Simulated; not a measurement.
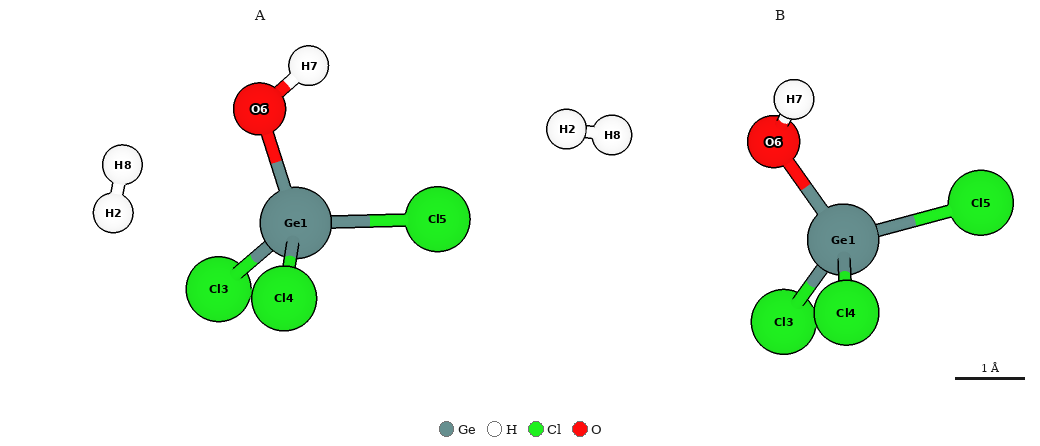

Two geometries of GeH3OCl3, drawn at one scale. One is the start of a relaxation, the other its converged end. Style: ball-and-stick. Shown at a tilt.

The calculation used RKS B3LYP-D4/def2-SVP. Set-up: no spin polarisation; force threshold 0.03 eV/Å; at most 50 steps.

Which of the two is the end point?

Answer. Structure B is the relaxed one. The run was meant to prepare an end point of a later path (reaction) calculation, from a guessed geometry; whether the relaxed structure still is that end point isn't judged here. The energy falls by 16.6 kJ/mol in 28 accepted moves (31 points after the start). Largest force component: 1.5 eV/Å at the start, 0.029 eV/Å at the end. The line search rejected the trial steps at points 4, 15, 21 of the run, counted from 0. The forces were under the threshold at step 5 (counted from 0), but the run went on from there. The largest move after the best rigid fit is that of H2, 1.63 Å. Largest moves by element: H 1.63 Å, Cl 0.84 Å, O 0.58 Å, Ge 0.51 Å. Among the contacts that change: H2–H8 0.717 → 0.761 Å, Ge1–Cl4 2.140 → 2.149 Å, Ge1–Cl5 2.158 → 2.150 Å, Ge1–Cl3 2.141 → 2.134 Å. Bond angles that change, for instance: Cl3–Ge1–O6 111.2° → 105.9°, Cl5–Ge1–O6 107.5° → 110.7°. Among other motions, groups turn about Ge1–O6 by about 60°. The run took 54 s on 4 threads of Arm Neoverse V2, on a shared host, peak memory 0.31 GiB.

Limits of the set-up: the start holds two separate molecules, 2.2 Å apart at their closest, whose relative position is a soft coordinate.
